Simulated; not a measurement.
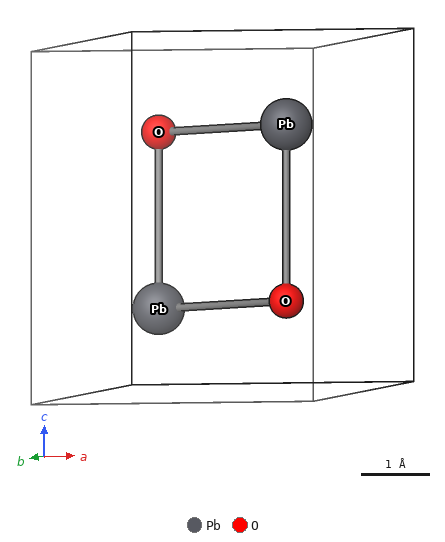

The structure (ball-and-stick view of the cell of the calculation, seen at an oblique angle). Near neighbours in the crystal (not all of them lie inside the picture): Pb has 5 O at 2.46 to 2.64 Å; O has 5 Pb at 2.46 to 2.64 Å.

## Single-point calculation, with input and output: PbO

System: PbO (P6₃/mmc, 4 atoms in the cell).
Method: DFT, PBEsol, plane waves, PAW.

The structure was built on a prototype by a generator. The geometry comes from this level: r2SCAN.

### The input
```yaml
crystal:
  lattice:
    - [4.2603255194, 0.0, 0.0]
    - [-2.1301627597, 3.6895501282, 0.0]
    - [0.0, 0.0, 5.2767566803]
  atoms:
    - { symbol: Pb, position: [0.3333333333, 0.6666666667, 0.25] }
    - { symbol: Pb, position: [0.6666666667, 0.3333333333, 0.75] }
    - { symbol: O, position: [0.6666666667, 0.3333333333, 0.25] }
    - { symbol: O, position: [0.3333333333, 0.6666666667, 0.75] }
kpoints:
  mp_grid: { grid: [6, 6, 4] }
hamiltonian:
  xc: pbesol
scf:
  occupations: { method: fixed }
  n_extra_bands: 5
  max_iter: 67
output:
  forces: true
  stress: true
  eigenvalues: true
total_charge: 100
```

Machine: 4 CPU threads, shared host.

Run as:
```bash
dft run input.yaml --threads 4 --pin off --max-ram 3686MiB --backend cpu --events-out ev --progress --plain --runs-dir out
```

### Output
```
Error: inconsistent input (total_charge): 100 leaves -60.000 electrons of the 40 valence electrons — a charged cell must keep at least one electron
```

### Outcome

```tsv
quantity	value
outcome	refused by the program
space group (tolerance 0.01 Å)	P6₃/mmc (194)
```

### What went wrong

Some settings of this run were drawn to be unusual or wrong. The program refused the input: “inconsistent input (total_charge): 100 leaves -60.000 electrons of the 40 valence electrons — a charged cell must keep at least one electron”

The run behind this (4 atoms in its input) lasted 0.12 s of wall time on 4 threads (processor not recorded). The program was a development build.
